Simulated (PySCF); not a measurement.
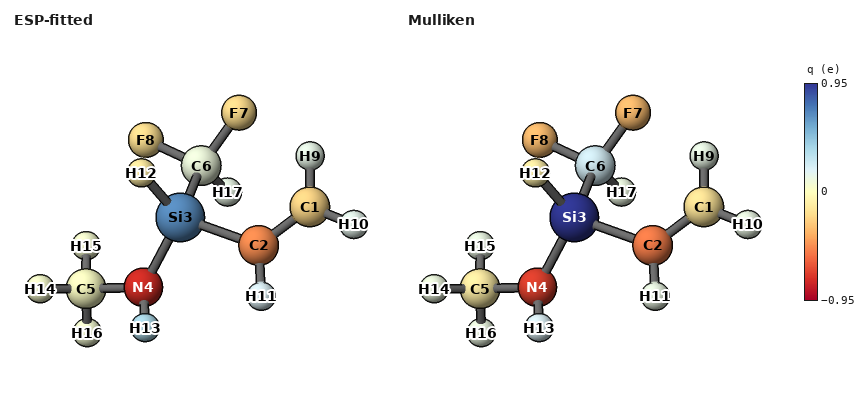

Atomic charges of one calculation by 2 schemes, on one colour scale. The geometry was computed by an optimisation with GFN2-xTB. No frequency run is at hand to confirm it as a minimum. Level of theory: PBE0/pcSseg-1 (PySCF 2.14.0).

> On which atom do the schemes disagree most?

On Si3 (from 0.67 to 0.94 e).

List the charges (e), one line for each set of equivalent atoms.

```json
{"atom": "C1", "ESP-fitted": "−0.22", "Mulliken": "−0.15"}
{"atom": "C2", "ESP-fitted": "−0.47", "Mulliken": "−0.52"}
{"atom": "Si3", "ESP-fitted": "0.67", "Mulliken": "0.94"}
{"atom": "N4", "ESP-fitted": "−0.76", "Mulliken": "−0.70"}
{"atom": "C5", "ESP-fitted": "0.02", "Mulliken": "−0.10"}
{"atom": "C6", "ESP-fitted": "0.10", "Mulliken": "0.24"}
{"atom": "F7", "ESP-fitted": "−0.20", "Mulliken": "−0.32"}
{"atom": "F8", "ESP-fitted": "−0.18", "Mulliken": "−0.32"}
{"atom": "H9", "ESP-fitted": "0.14", "Mulliken": "0.13"}
{"atom": "H10", "ESP-fitted": "0.15", "Mulliken": "0.12"}
{"atom": "H11", "ESP-fitted": "0.20", "Mulliken": "0.12"}
{"atom": "H12", "ESP-fitted": "−0.11", "Mulliken": "−0.09"}
{"atom": "H13", "ESP-fitted": "0.37", "Mulliken": "0.20"}
{"atom": "H14", "ESP-fitted": "0.05", "Mulliken": "0.11"}
{"atom": "H15", "ESP-fitted": "0.05", "Mulliken": "0.12"}
{"atom": "H16", "ESP-fitted": "0.06", "Mulliken": "0.12"}
{"atom": "H17", "ESP-fitted": "0.13", "Mulliken": "0.11"}
```

The geometry is semi-empirical. Around Si such bond lengths and angles can be off by a tenth of an ångström or more and by several degrees, and values that hang on the shape move with them.

The PBE0/pcSseg-1 NMR shielding run behind this (17 atoms in its input) took 84 s of wall time on one thread of Intel Xeon at 2.5 GHz, with a peak memory of 0.84 GiB. The host was shared, so the time is rough.
